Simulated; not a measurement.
Consider Sr(110).

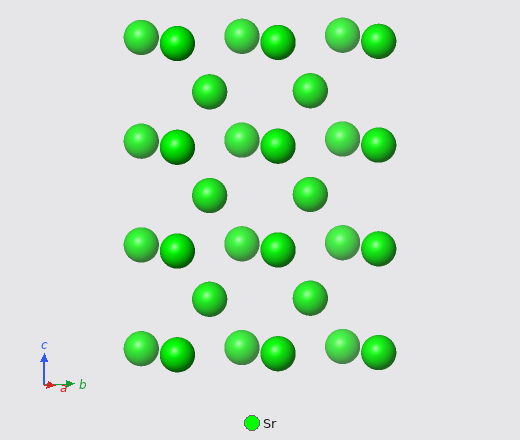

The structure (strontium green). 1×2×1 cells are drawn. Some periodic images of atoms are drawn too.

The cell holds 7 atoms: 7 Sr. Cell: a = 6.080 Å, b = 4.299 Å, c = 30.898 Å, α = 90.0°, β = 90.0°, γ = 90.0°. Vacuum lies along c.

```xyz
7
Lattice="6.0800 0.0000 0.0000 0.0000 4.2992 0.0000 0.0000 0.0000 30.8976" Properties=species:S:1:pos:R:3
Sr    0.0000    0.0000    9.0000
Sr    3.0400    2.1496   11.1496
Sr    0.0000    0.0000   13.2992
Sr    3.0400    2.1496   15.4488
Sr    0.0000    0.0000   17.5984
Sr    3.0400    2.1496   19.7480
Sr    0.0000    0.0000   21.8976
```

Method: plane-wave DFT, PBE, built-in PAW. Run with metal Sr, face 110, setting PBE, built-in PAW (420 eV).

Running mean over 2.15 Å of the planar mean; the ramp of the sawtooth is left out.

Q: What does the calculation give for the electron's electrostatic potential energy less the Fermi level against z?

In the vacuum the potential turns flat, and its height over the Fermi level, 2.59 eV, is the work function of the face beside that plateau.

Electron's electrostatic potential energy less the Fermi level against z:

```csv
z (Å),electron's electrostatic potential energy less the Fermi level (eV)
4,2.58
6,2.44
8,-1.40
10,-4.06
12,-3.90
14,-3.94
16,-3.94
18,-3.93
20,-3.93
22,-3.83
24,1.94
26,2.56
```

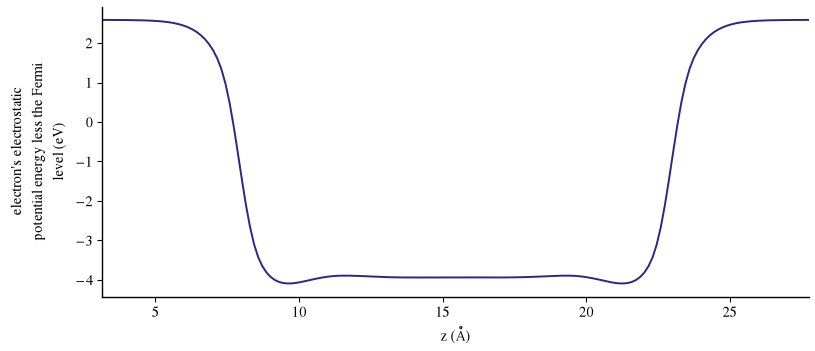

Electron's electrostatic potential energy less the Fermi level against z.

Measured cost of this study's runs, whether or not they are used above (Sr, 7 atoms, k-mesh 7×10×1), all on 2 threads of Arm Neoverse N1, shared host:

| run | level | cutoff | wall time |
| --- | --- | --- | --- |
| SCF | PBE | 420 eV | 3.1 min |
| SCF | LDA | 420 eV | 3.1 min |
| SCF | PBEsol | 420 eV | 3 min |
| SCF | RPBE | 420 eV | 3.1 min |
| SCF | r2SCAN | 500 eV | 6.5 min |
| SCF | PBE | 690 eV | 5.9 min |
| SCF | PBE | 925.2 eV | 8.2 min |
| SCF | LDA | 925.2 eV | 7.9 min |
| relaxation of atoms | PBE | 420 eV | 5.6 min |
| SCF | PBE, spin-orbit | 420 eV | 21 min |

[Logs are printed without paths, hosts, clocks, repeated set-up lines and the standing remarks that a program may print on its own settings, such as how far it seeks lower states.]

[Hosts, paths, dates, database ids (printed as entryN), source tags and the programs' standing remarks are cut or masked in the printed files.]

[Maps of the electrostatic potential energy from the program leave out the sawtooth potential of an applied field or a dipole correction, so their vacuum need not be flat; planar profiles and work functions include it.]
